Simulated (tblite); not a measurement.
# Geometry relaxation of C₃H₁₀SeSi

C₃H₁₀SeSi, SMILES CCC[SiH2][SeH], computed with GFN2-xTB geometry optimisation, gas phase (tblite 0.8.0).

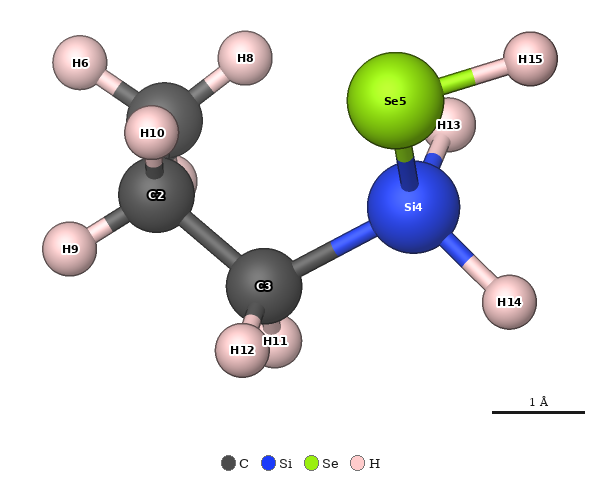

Fig. 1: The input geometry (ball-and-stick view, seen at a tilt; atoms are numbered from 1 in the order of the input). Bond lengths as drawn: C–C 1.51 to 1.55 Å, C–H 1.10 to 1.12 Å, C–Si 1.88 Å, H–Se 1.54 Å, H–Si 1.45 to 1.48 Å and Se–Si 2.28 Å.

The input:
```
{"job": {"xc": "GFN2-xTB", "basis": "xTB", "kind": "relax"}, "charge": 0, "multiplicity": 1}
C     -1.813200     0.410500    -0.357900
C     -1.061200    -0.059000     0.867400
C      0.087900    -1.039100     0.533100
Si     1.542100    -0.185600    -0.304200
Se     2.393400     1.420600     1.078800
H     -2.687400     1.038000    -0.041100
H     -2.208600    -0.450900    -0.936300
H     -1.163600     1.033000    -1.006600
H     -1.766800    -0.590000     1.548800
H     -0.662800     0.811600     1.437400
H     -0.298800    -1.847700    -0.132800
H      0.445500    -1.506000     1.468100
H      1.132300     0.405100    -1.566200
H      2.589400    -1.197400    -0.558600
H      3.467400     1.764900     0.029100
```

The first line tells a small driver script what to run in tblite; the rest is the geometry in Å.

Machine: 1 CPU thread, shared host.

Command:
```bash
OMP_NUM_THREADS=1 python <driver script> task.json out
```

The program's output:
```
step      E/eV     max force
  0    -447.38243    1.300
  1    -447.48081    0.961
  2    -447.53710    0.547
  3    -447.54480    0.216
  4    -447.54848    0.158
  5    -447.55080    0.169
  6    -447.55528    0.200
  7    -447.55756    0.136
  8    -447.55930    0.108
  9    -447.56071    0.099
 10    -447.56221    0.128
 11    -447.56343    0.092
 12    -447.56440    0.076
 13    -447.56526    0.079
 14    -447.56619    0.092
 15    -447.56714    0.089
 16    -447.56797    0.081
 17    -447.56865    0.067
 18    -447.56929    0.079
 19    -447.56993    0.089
 20    -447.57058    0.064
 21    -447.57125    0.075
 22    -447.57190    0.083
 23    -447.57250    0.074
 24    -447.57301    0.061
 25    -447.57341    0.043
 26    -447.57372    0.050
 27    -447.57398    0.053
 28    -447.57427    0.055
 29    -447.57462    0.052
 30    -447.57509    0.051
 31    -447.57566    0.060
 32    -447.57629    0.081
 33    -447.57691    0.080
 34    -447.57750    0.067
 35    -447.57805    0.063
 36    -447.57864    0.072
 37    -447.57927    0.077
 38    -447.57985    0.059
 39    -447.58027    0.041
 40    -447.58058    0.046
 41    -447.58087    0.072
 42    -447.58126    0.098
 43    -447.58175    0.079
 44    -447.58235    0.045
 45    -447.58251    0.037
 46    -447.58251    0.037
 47    -447.58262    0.033
 48    -447.58302    0.039
 49    -447.58313    0.039
 50    -447.58336    0.027
 51    -447.58346    0.025
 52    -447.58363    0.040
 53    -447.58378    0.048
 54    -447.58393    0.036
 55    -447.58404    0.025
 56    -447.58414    0.027
 57    -447.58428    0.044
 58    -447.58446    0.048
 59    -447.58463    0.030
 60    -447.58474    0.025
 61    -447.58483    0.023
 62    -447.58492    0.034
 63    -447.58503    0.032
 64    -447.58514    0.033
 65    -447.58523    0.024
 66    -447.58533    0.034
 67    -447.58546    0.046
 68    -447.58561    0.044
 69    -447.58576    0.033
 70    -447.58590    0.033
 71    -447.58606    0.045
 72    -447.58622    0.041
 73    -447.58639    0.045
 74    -447.58653    0.031
 75    -447.58665    0.038
 76    -447.58677    0.041
 77    -447.58691    0.039
 78    -447.58706    0.044
 79    -447.58723    0.039
 80    -447.58740    0.041
 81    -447.58755    0.029
 82    -447.58770    0.031
 83    -447.58788    0.039
 84    -447.58810    0.048
 85    -447.58836    0.048
 86    -447.58862    0.044
 87    -447.58887    0.046
 88    -447.58913    0.051
 89    -447.58941    0.048
 90    -447.58971    0.043
 91    -447.59001    0.049
 92    -447.59030    0.044
 93    -447.59055    0.040
 94    -447.59074    0.028
 95    -447.59084    0.024
 96    -447.59093    0.022
 97    -447.59101    0.026
 98    -447.59109    0.023
 99    -447.59114    0.014
100    -447.59116    0.012
101    -447.59119    0.015
102    -447.59122    0.018
103    -447.59125    0.017
104    -447.59128    0.014
105    -447.59130    0.014
106    -447.59133    0.017
107    -447.59138    0.019
108    -447.59142    0.018
109    -447.59146    0.012
110    -447.59149    0.013
111    -447.59152    0.014
112    -447.59156    0.015
113    -447.59159    0.017
114    -447.59162    0.014
115    -447.59166    0.016
116    -447.59170    0.020
117    -447.59174    0.019
118    -447.59177    0.012
119    -447.59179    0.012
120    -447.59181    0.010
121    -447.59183    0.014
122    -447.59185    0.010
123    -447.59186    0.007
124    -447.59187    0.007
125    -447.59188    0.011
126    -447.59189    0.012
127    -447.59190    0.008
128    -447.59192    0.008
129    -447.59192    0.008
130    -447.59193    0.008
131    -447.59194    0.007
132    -447.59195    0.006
133    -447.59195    0.005
134    -447.59195    0.005
135    -447.59196    0.006
136    -447.59197    0.007
137    -447.59197    0.006
138    -447.59198    0.004
139    -447.59198    0.004
```

Trajectory as extended XYZ (Å, eV, eV/Å), 12 frames, from step=0 to step=139:
```
15
Properties=species:S:1:pos:R:3:forces:R:3 step=0 energy=-447.38243
C    -1.8132    0.4105   -0.3579   -0.6370   0.5190  -0.3300
C    -1.0612   -0.0590    0.8674    0.1110  -0.5350   0.7690
C     0.0879   -1.0391    0.5331   -0.5750  -0.1260   0.1120
Si    1.5421   -0.1856   -0.3042    0.3330  -0.4480  -0.1830
Se    2.3934    1.4206    1.0788    0.8350   0.2600  -0.9620
H    -2.6874    1.0380   -0.0411    0.7370  -0.5060  -0.3430
H    -2.2086   -0.4509   -0.9363    0.3230   0.5710   0.3120
H    -1.1636    1.0330   -1.0066   -0.4630  -0.4460   0.3260
H    -1.7668   -0.5900    1.5488    0.3160   0.3530  -0.3610
H    -0.6628    0.8116    1.4374   -0.1660  -0.4600  -0.3500
H    -0.2988   -1.8477   -0.1328    0.2640   0.5340   0.5760
H     0.4455   -1.5060    1.4681   -0.2350   0.0810  -0.3690
H     1.1323    0.4051   -1.5662    0.0530   0.1820  -0.1820
H     2.5894   -1.1974   -0.5586   -0.0780   0.2200   0.0470
H     3.4674    1.7649    0.0291   -0.8180  -0.1990   0.9360
15
Properties=species:S:1:pos:R:3:forces:R:3 step=12 energy=-447.56440
C    -1.8202    0.4150   -0.3446    0.0110   0.0120   0.0170
C    -1.0693   -0.0694    0.8875    0.0080  -0.0320   0.0180
C     0.0679   -1.0309    0.5404    0.0270   0.0400  -0.0280
Si    1.5401   -0.2317   -0.3600    0.0010   0.0330  -0.0080
Se    2.3866    1.4152    1.0007   -0.0610   0.0050   0.0320
H    -2.6694    1.0291   -0.0528    0.0110   0.0070  -0.0080
H    -2.1915   -0.4312   -0.9212    0.0150   0.0230   0.0150
H    -1.1701    1.0093   -0.9816   -0.0120   0.0070  -0.0170
H    -1.7731   -0.5787    1.5510   -0.0100  -0.0190   0.0160
H    -0.6706    0.7889    1.4395    0.0150  -0.0230  -0.0400
H    -0.3194   -1.8361   -0.0884   -0.0010   0.0150   0.0750
H     0.4286   -1.4918    1.4647    0.0120   0.0100  -0.0680
H     1.1865    0.4342   -1.6160    0.0210  -0.0690  -0.0030
H     2.6234   -1.1941   -0.5715   -0.0390  -0.0020  -0.0150
H     3.4459    1.7801    0.1113    0.0050  -0.0050   0.0130
15
Properties=species:S:1:pos:R:3:forces:R:3 step=25 energy=-447.57341
C    -1.8126    0.4246   -0.3338    0.0040   0.0080  -0.0130
C    -1.0580   -0.0698    0.8919   -0.0260   0.0240  -0.0110
C     0.0769   -1.0244    0.5302   -0.0240   0.0020  -0.0070
Si    1.5297   -0.2328   -0.4003    0.0110   0.0120   0.0210
Se    2.2891    1.4283    0.9912    0.0010   0.0190  -0.0390
H    -2.6576    1.0432   -0.0417   -0.0020   0.0120   0.0270
H    -2.1901   -0.4157   -0.9132    0.0000  -0.0170   0.0030
H    -1.1637    1.0165   -0.9739    0.0220   0.0190  -0.0100
H    -1.7595   -0.5802    1.5571    0.0020  -0.0240   0.0140
H    -0.6544    0.7854    1.4434    0.0220   0.0120  -0.0040
H    -0.3220   -1.8449   -0.0658   -0.0100  -0.0400  -0.0040
H     0.4714   -1.4634    1.4502   -0.0060  -0.0140  -0.0100
H     1.2141    0.3769   -1.6917   -0.0260  -0.0020   0.0040
H     2.6056   -1.2068   -0.5774    0.0420  -0.0010   0.0090
H     3.4266    1.7711    0.1926   -0.0090  -0.0080   0.0190
15
Properties=species:S:1:pos:R:3:forces:R:3 step=37 energy=-447.57927
C    -1.8029    0.4422   -0.3263    0.0120  -0.0010  -0.0030
C    -1.0399   -0.0749    0.8850   -0.0070   0.0060   0.0090
C     0.0777   -1.0489    0.5158   -0.0110   0.0210   0.0010
Si    1.5278   -0.2471   -0.4149   -0.0610  -0.0390  -0.0270
Se    2.1821    1.4927    0.9276    0.0320   0.0480   0.0060
H    -2.6352    1.0685   -0.0139   -0.0060  -0.0050   0.0240
H    -2.1983   -0.3861   -0.9108    0.0010  -0.0130  -0.0020
H    -1.1569    1.0378   -0.9661    0.0320   0.0010  -0.0140
H    -1.7400   -0.5753    1.5590   -0.0100  -0.0020   0.0170
H    -0.6105    0.7726    1.4307   -0.0100   0.0030   0.0210
H    -0.3382   -1.8710   -0.0689    0.0400   0.0190  -0.0030
H     0.4756   -1.4829    1.4376   -0.0260  -0.0220  -0.0340
H     1.1733    0.3081   -1.7224    0.0330  -0.0290   0.0010
H     2.6550   -1.1717   -0.5392   -0.0020   0.0240   0.0010
H     3.4260    1.7439    0.2659   -0.0170  -0.0120   0.0020
15
Properties=species:S:1:pos:R:3:forces:R:3 step=50 energy=-447.58336
C    -1.7937    0.4500   -0.3175   -0.0110   0.0050   0.0110
C    -1.0371   -0.0794    0.8921    0.0000   0.0080   0.0070
C     0.0732   -1.0558    0.5097   -0.0040   0.0040  -0.0050
Si    1.5203   -0.2483   -0.4196   -0.0030   0.0080   0.0070
Se    2.1319    1.5474    0.8785   -0.0130  -0.0060  -0.0150
H    -2.6202    1.0818   -0.0012   -0.0070   0.0110   0.0130
H    -2.1990   -0.3736   -0.9025    0.0190   0.0080  -0.0150
H    -1.1397    1.0429   -0.9536   -0.0010  -0.0270  -0.0010
H    -1.7399   -0.5773    1.5661    0.0030  -0.0060  -0.0100
H    -0.6007    0.7619    1.4421   -0.0070   0.0080   0.0230
H    -0.3453   -1.8642   -0.0908    0.0080  -0.0020  -0.0090
H     0.4656   -1.5117    1.4220    0.0020  -0.0090  -0.0110
H     1.1765    0.2514   -1.7517    0.0140  -0.0070   0.0000
H     2.6790   -1.1369   -0.5090   -0.0090   0.0010   0.0160
H     3.4246    1.7197    0.2944    0.0100   0.0030  -0.0110
15
Properties=species:S:1:pos:R:3:forces:R:3 step=63 energy=-447.58503
C    -1.7931    0.4537   -0.3092    0.0000   0.0080   0.0030
C    -1.0428   -0.0842    0.9004   -0.0020  -0.0010  -0.0050
C     0.0707   -1.0514    0.5051   -0.0040   0.0020  -0.0030
Si    1.5214   -0.2420   -0.4173   -0.0060  -0.0310  -0.0030
Se    2.1275    1.5688    0.8549    0.0230   0.0190  -0.0090
H    -2.6166    1.0907    0.0043   -0.0080   0.0030   0.0070
H    -2.1975   -0.3668   -0.8996    0.0000   0.0130   0.0000
H    -1.1315    1.0409   -0.9423    0.0060   0.0010  -0.0010
H    -1.7481   -0.5952    1.5618    0.0030  -0.0090  -0.0020
H    -0.6160    0.7517    1.4669    0.0100  -0.0080  -0.0090
H    -0.3466   -1.8499   -0.1100    0.0050  -0.0040   0.0070
H     0.4653   -1.5236    1.4082   -0.0090   0.0020  -0.0080
H     1.2053    0.2350   -1.7651    0.0000  -0.0080   0.0140
H     2.6716   -1.1445   -0.4715    0.0100   0.0100   0.0030
H     3.4259    1.7248    0.2725   -0.0270   0.0030   0.0060
15
Properties=species:S:1:pos:R:3:forces:R:3 step=75 energy=-447.58665
C    -1.7912    0.4706   -0.2990    0.0050   0.0080  -0.0030
C    -1.0467   -0.0982    0.9003   -0.0050   0.0090   0.0010
C     0.0659   -1.0636    0.4963   -0.0090   0.0100   0.0120
Si    1.5312   -0.2551   -0.4052   -0.0130  -0.0030   0.0000
Se    2.1085    1.6061    0.8105   -0.0320  -0.0070   0.0200
H    -2.6066    1.1124    0.0274    0.0050  -0.0060   0.0080
H    -2.2078   -0.3311   -0.9064    0.0090  -0.0010   0.0090
H    -1.1228    1.0619   -0.9213    0.0140   0.0010   0.0020
H    -1.7555   -0.6186    1.5509   -0.0020  -0.0060  -0.0180
H    -0.6184    0.7239    1.4853    0.0170   0.0040  -0.0120
H    -0.3495   -1.8538   -0.1313    0.0070   0.0130   0.0060
H     0.4471   -1.5479    1.3983    0.0130  -0.0130  -0.0070
H     1.2341    0.1892   -1.7674   -0.0090  -0.0130  -0.0120
H     2.6983   -1.1373   -0.4145   -0.0030  -0.0020   0.0020
H     3.4089    1.7494    0.2349    0.0040   0.0060  -0.0080
15
Properties=species:S:1:pos:R:3:forces:R:3 step=88 energy=-447.58913
C    -1.7630    0.5048   -0.2823    0.0030   0.0030  -0.0030
C    -1.0382   -0.1125    0.9034   -0.0070  -0.0050   0.0180
C     0.0595   -1.0856    0.4831    0.0120  -0.0030   0.0140
Si    1.5345   -0.2774   -0.3977    0.0110  -0.0020  -0.0100
Se    2.0271    1.6418    0.7645    0.0180  -0.0190  -0.0440
H    -2.5679    1.1493    0.0628   -0.0100   0.0100  -0.0120
H    -2.1896   -0.2718   -0.9139    0.0000  -0.0010  -0.0100
H    -1.0808    1.1030   -0.8826    0.0190   0.0060  -0.0030
H    -1.7623   -0.6382    1.5304   -0.0250  -0.0190   0.0220
H    -0.5999    0.6837    1.5159    0.0140   0.0130  -0.0030
H    -0.3615   -1.8566   -0.1636   -0.0110   0.0050   0.0130
H     0.4335   -1.5931    1.3744   -0.0020  -0.0260   0.0130
H     1.2555    0.0759   -1.7901    0.0120   0.0310  -0.0060
H     2.7228   -1.1283   -0.3297    0.0030  -0.0020  -0.0060
H     3.3258    1.8129    0.1844   -0.0360   0.0090   0.0190
15
Properties=species:S:1:pos:R:3:forces:R:3 step=101 energy=-447.59119
C    -1.7341    0.5262   -0.2706    0.0020  -0.0010   0.0040
C    -1.0331   -0.1227    0.9136   -0.0010  -0.0040   0.0020
C     0.0518   -1.1060    0.4807   -0.0020   0.0010   0.0040
Si    1.5320   -0.3018   -0.4005   -0.0040   0.0070   0.0040
Se    1.9572    1.6586    0.7172   -0.0090   0.0000   0.0070
H    -2.5356    1.1765    0.0724    0.0050   0.0030  -0.0070
H    -2.1619   -0.2325   -0.9236    0.0080   0.0070  -0.0030
H    -1.0318    1.1251   -0.8479   -0.0060  -0.0040  -0.0010
H    -1.7705   -0.6463    1.5284   -0.0010  -0.0020  -0.0040
H    -0.5857    0.6585    1.5398    0.0030  -0.0100  -0.0010
H    -0.3850   -1.8626   -0.1729    0.0030   0.0030   0.0020
H     0.4215   -1.6326    1.3632   -0.0010   0.0020   0.0040
H     1.2817    0.0262   -1.8052   -0.0050   0.0040   0.0030
H     2.7343   -1.1284   -0.2915    0.0000  -0.0030  -0.0010
H     3.2546    1.8698    0.1558    0.0080  -0.0020  -0.0130
15
Properties=species:S:1:pos:R:3:forces:R:3 step=113 energy=-447.59159
C    -1.7223    0.5310   -0.2704   -0.0030   0.0020   0.0010
C    -1.0343   -0.1283    0.9159   -0.0050  -0.0040  -0.0060
C     0.0510   -1.1117    0.4851   -0.0040   0.0000   0.0040
Si    1.5278   -0.3015   -0.3950   -0.0040   0.0050   0.0080
Se    1.9499    1.6640    0.7147    0.0090  -0.0100  -0.0020
H    -2.5233    1.1841    0.0681   -0.0010   0.0050   0.0060
H    -2.1489   -0.2214   -0.9312    0.0100  -0.0010  -0.0010
H    -1.0135    1.1297   -0.8398    0.0020  -0.0030   0.0030
H    -1.7795   -0.6529    1.5202    0.0020   0.0000   0.0010
H    -0.5868    0.6456    1.5514   -0.0130  -0.0080  -0.0070
H    -0.3817   -1.8685   -0.1708   -0.0080   0.0060   0.0020
H     0.4182   -1.6392    1.3679    0.0070   0.0050   0.0040
H     1.2725    0.0286   -1.7979   -0.0010  -0.0030  -0.0080
H     2.7296   -1.1284   -0.2874    0.0110  -0.0020  -0.0030
H     3.2368    1.8768    0.1282   -0.0010   0.0070   0.0000
15
Properties=species:S:1:pos:R:3:forces:R:3 step=126 energy=-447.59189
C    -1.7140    0.5350   -0.2710   -0.0030   0.0020   0.0000
C    -1.0388   -0.1329    0.9175    0.0000  -0.0010   0.0010
C     0.0498   -1.1140    0.4906    0.0040  -0.0020  -0.0020
Si    1.5250   -0.3035   -0.3925    0.0040  -0.0070  -0.0090
Se    1.9550    1.6579    0.7196   -0.0060   0.0040   0.0050
H    -2.5161    1.1883    0.0640   -0.0040   0.0030   0.0020
H    -2.1351   -0.2118   -0.9414    0.0030  -0.0040   0.0000
H    -0.9974    1.1348   -0.8292   -0.0010   0.0050   0.0010
H    -1.7893   -0.6615    1.5116   -0.0050  -0.0010   0.0000
H    -0.5978    0.6365    1.5621    0.0000   0.0030  -0.0010
H    -0.3828   -1.8725   -0.1631    0.0040  -0.0030  -0.0030
H     0.4190   -1.6380    1.3747    0.0000   0.0020   0.0040
H     1.2638    0.0260   -1.7951    0.0020   0.0000   0.0040
H     2.7300   -1.1280   -0.2931   -0.0050  -0.0030  -0.0010
H     3.2243    1.8917    0.1042    0.0040   0.0010  -0.0030
15
Properties=species:S:1:pos:R:3:forces:R:3 step=139 energy=-447.59198
C    -1.7133    0.5369   -0.2712    0.0000   0.0010   0.0010
C    -1.0400   -0.1337    0.9169    0.0000   0.0010   0.0010
C     0.0509   -1.1136    0.4923   -0.0020  -0.0010   0.0000
Si    1.5260   -0.3055   -0.3928   -0.0020   0.0010   0.0020
Se    1.9573    1.6545    0.7218    0.0030   0.0010   0.0000
H    -2.5196    1.1850    0.0645   -0.0020   0.0000  -0.0010
H    -2.1285   -0.2087   -0.9468    0.0030  -0.0010   0.0000
H    -0.9975    1.1433   -0.8235   -0.0010   0.0010   0.0000
H    -1.7922   -0.6636    1.5079    0.0010  -0.0020  -0.0010
H    -0.6013    0.6348    1.5640    0.0010   0.0020   0.0000
H    -0.3788   -1.8754   -0.1595   -0.0030  -0.0020   0.0000
H     0.4203   -1.6335    1.3789    0.0010  -0.0010  -0.0010
H     1.2645    0.0268   -1.7943    0.0000   0.0010  -0.0020
H     2.7269   -1.1359   -0.2959    0.0010   0.0010   0.0010
H     3.2209    1.8966    0.0968   -0.0010  -0.0010   0.0000
```

Summary:

- outcome: converged
- total energy: −447.5920 eV
- wall time: 0.78 s
- peak memory: 0.19 GiB

Hardware: one thread of Arm Neoverse V1. The machine was shared with other jobs.
